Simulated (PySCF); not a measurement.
## NMR shielding calculation of C5H10N2

The run: NMR shielding calculation of C5H10N2. Method and program: GIAO OPBE/aug-cc-pVDZ NMR shielding, non-relativistic, gas phase (PySCF 2.14.0).

The geometry comes from this level: GFN2-xTB. Figures and captions count atoms from 1; the log counts them from 0 in places.

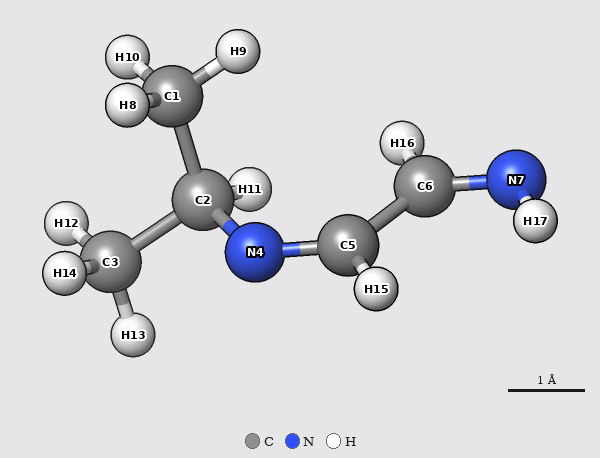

*The structure (ball-and-stick view, seen at a tilt; atoms are numbered from 1 in the order of the input).*

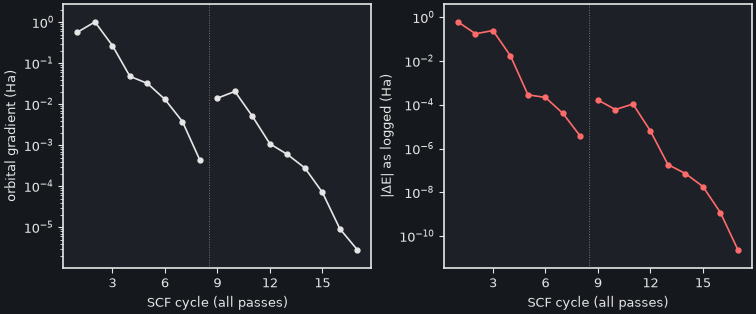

*Convergence of the self-consistent field: orbital gradient and size of the energy change against the SCF cycle. The dotted line marks the change from a coarse to the final integration grid.*

The first 8 cycles use a coarse grid, the final grid takes over at cycle 9, and the field converges after 17 cycles in all.

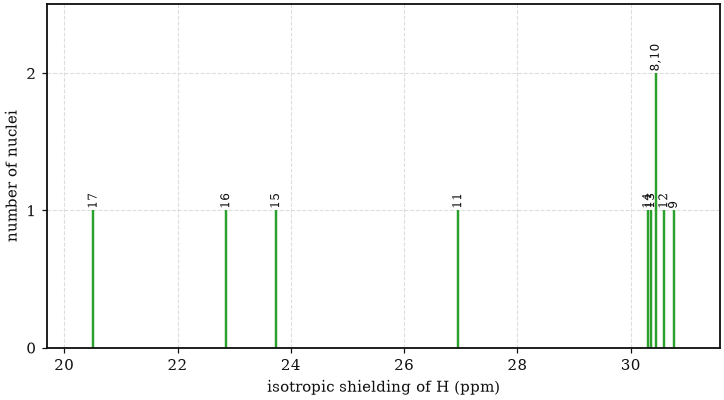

*Isotropic shieldings of the hydrogen nuclei in this fixed geometry, labelled by atom number; shielding grows to the right, so chemical shift grows to the left.*

The least shielded is H17 (20.5 ppm), the most shielded H9 (30.8 ppm).

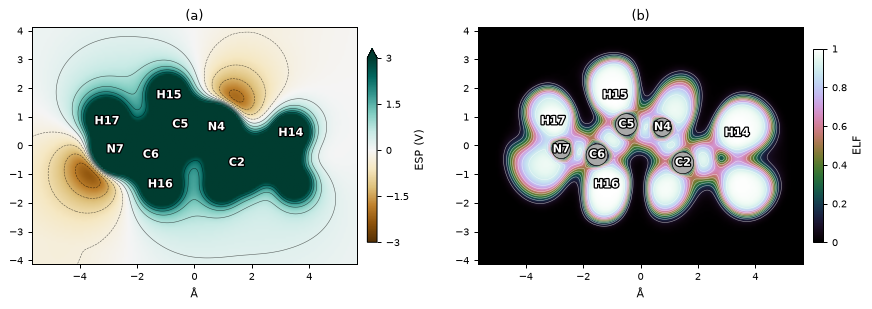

*(a) molecular electrostatic potential; (b) electron localisation function on the plane of atoms N7, C6 and H16. Grey discs, where drawn, cover atomic cores.*

C–N (1.26 Å): the ELF peaks at about 0.90 between the atoms (a double or triple bond). N–H (1.02 Å): the ELF climbs to about 1 towards the hydrogen, as it does in any bond to H (a covalent bond by its length).

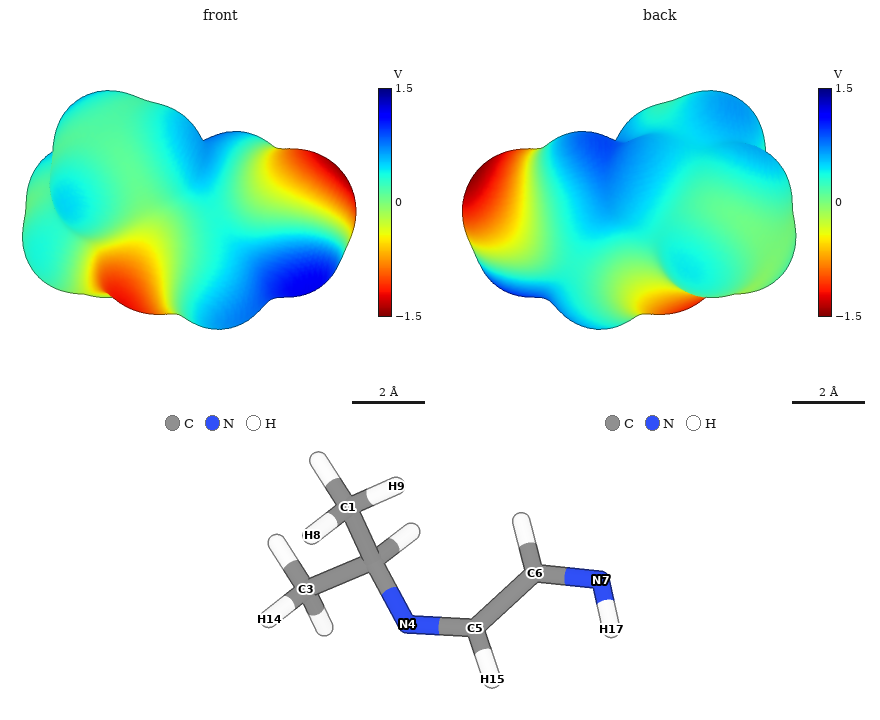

*The electrostatic potential painted on the density surface at 0.001 e/bohr³, seen at a tilt and from behind; red is negative and blue positive. The bare structure is drawn below in the same view.*

A positive charge is drawn to the negative regions and a negative charge to the positive ones. Its dipole moment is 1.09 D.

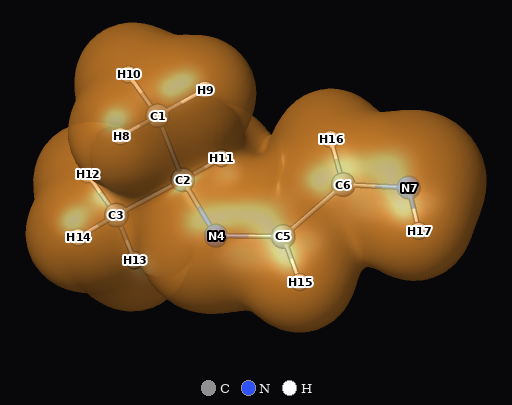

*Isosurface of the total electron density at 0.05 e/Å³ (orange), seen at a tilt.*

At this value the surface is in one piece. On the grid the lowest density along these lines, outside the cores, is 2.6 e/Å³ (C–N, 1.26 Å), 1.8 e/Å³ (C–C, 1.47 Å), 2.3 e/Å³ (N–H, 1.02 Å) and 1.8 e/Å³ (C–N, 1.44 Å).

The input and output of the run follow.

Input file:
```
{"job": {"kind": "nmr", "xc": "OPBE", "basis": "aug-cc-pVDZ", "pop": false}, "charge": 0, "multiplicity": 1}
C     -1.236598     1.199911    -0.079718
C     -0.764268    -0.257029    -0.146280
C     -1.918281    -1.209865     0.162200
N      0.238513    -0.455669     0.863156
C      1.468102    -0.235223     0.694188
C      2.185288     0.248899    -0.496063
N      3.417339     0.506312    -0.559303
H     -1.587889     1.426241     0.924049
H     -0.420555     1.877798    -0.323067
H     -2.049946     1.357635    -0.783339
H     -0.388805    -0.461326    -1.160780
H     -2.727907    -1.065154    -0.548255
H     -1.579667    -2.241187     0.105226
H     -2.286243    -1.023704     1.167116
H      2.101250    -0.416325     1.563438
H      1.614889     0.417848    -1.404377
H      3.927782     0.342868     0.310823
```

The first line tells a small driver script what to run in PySCF; the rest is the geometry in Å.

Run as:
```bash
OMP_NUM_THREADS=1 python <driver script> task.json out
```

What the program printed:
```
coarse grid: 13760 points
cycle   1  E = -305.8433602794  dE =  6.131e-01  |g| = 5.685e-01  |ddm| = 1.065e+01
cycle   2  E = -305.6673188132  dE =  1.760e-01  |g| = 1.014e+00  |ddm| = 3.405e+00
cycle   3  E = -305.9148435305  dE = -2.475e-01  |g| = 2.684e-01  |ddm| = 2.032e+00
cycle   4  E = -305.9320535891  dE = -1.721e-02  |g| = 4.775e-02  |ddm| = 5.443e-01
cycle   5  E = -305.9323388838  dE = -2.853e-04  |g| = 3.211e-02  |ddm| = 1.448e-01
cycle   6  E = -305.9325546759  dE = -2.158e-04  |g| = 1.312e-02  |ddm| = 6.844e-02
cycle   7  E = -305.9325947662  dE = -4.009e-05  |g| = 3.783e-03  |ddm| = 2.914e-02
cycle   8  E = -305.9325983648  dE = -3.599e-06  |g| = 4.310e-04  |ddm| = 1.119e-02
final grid: 131744 points
cycle   9  E = -305.9254203704  dE = -1.646e-04  |g| = 1.404e-02  |ddm| = 7.184e-01
cycle  10  E = -305.9253598627  dE =  6.051e-05  |g| = 2.048e-02  |ddm| = 8.974e-02
cycle  11  E = -305.9254677000  dE = -1.078e-04  |g| = 5.074e-03  |ddm| = 4.535e-02
cycle  12  E = -305.9254740253  dE = -6.325e-06  |g| = 1.081e-03  |ddm| = 1.005e-02
cycle  13  E = -305.9254742102  dE = -1.849e-07  |g| = 5.962e-04  |ddm| = 3.017e-03
cycle  14  E = -305.9254742820  dE = -7.177e-08  |g| = 2.785e-04  |ddm| = 1.444e-03
cycle  15  E = -305.9254743003  dE = -1.832e-08  |g| = 7.094e-05  |ddm| = 5.473e-04
cycle  16  E = -305.9254743015  dE = -1.173e-09  |g| = 9.144e-06  |ddm| = 2.144e-04
cycle  17  E = -305.9254743015  dE = -2.342e-11  |g| = 2.816e-06  |ddm| = 3.835e-05
converged SCF energy = -305.9254743015

GIAO shielding tensors (ppm)
atom      isotropic    diamagn.    paramagn.     s11        s22        s33       span
  0 C      171.450     211.645     -40.195    147.297    170.516    196.536     49.239
  1 C      142.070     232.110     -90.040    123.866    143.667    158.677     34.811
  2 C      172.043     216.269     -44.226    155.953    166.056    194.119     38.166
  3 N      -99.142     288.298    -387.441   -382.353   -140.997    225.923    608.275
  4 C       47.554     231.291    -183.737    -27.673     62.028    108.306    135.979
  5 C       47.617     232.092    -184.476    -53.993     47.220    149.623    203.617
  6 N      -55.787     297.640    -353.427   -343.761    -75.823    252.222    595.983
  7 H       30.427      22.088       8.339     27.653     29.105     34.522      6.869
  8 H       30.759      25.751       5.008     26.483     29.269     36.526     10.042
  9 H       30.449      26.160       4.289     26.642     28.699     36.005      9.363
 10 H       26.950      31.331      -4.381     23.916     26.049     30.886      6.971
 11 H       30.586      25.341       5.246     26.932     28.825     36.002      9.071
 12 H       30.355      26.260       4.096     26.782     28.045     36.240      9.458
 13 H       30.303      25.214       5.090     27.216     28.969     34.725      7.509
 14 H       23.736      40.517     -16.781     22.326     23.149     25.734      3.407
 15 H       22.856      28.044      -5.188     19.467     20.890     28.211      8.744
 16 H       20.516      37.409     -16.893     10.530     25.241     25.778     15.248
```

Key numbers:

| quantity | value |
| --- | --- |
| outcome | converged |
| total energy | −305.925474 hartree |
| HOMO | −5.53 eV |
| LUMO | −2.79 eV |
| dipole moment | 1.09 D |
| isotropic shielding, C | 47.6 to 172.0 ppm |
| isotropic shielding, N | −99.1 to −55.8 ppm |
| isotropic shielding, H | 20.5 to 30.8 ppm |
| hardware | 1 CPU thread, shared host |
| wall time | 68 s |
| peak memory | 0.78 GiB |

Notes:

Settings noted for this run: OPBE/aug-cc-pVDZ.

Hardware: one thread of Intel Xeon Platinum 8488C. The machine was shared with other jobs.
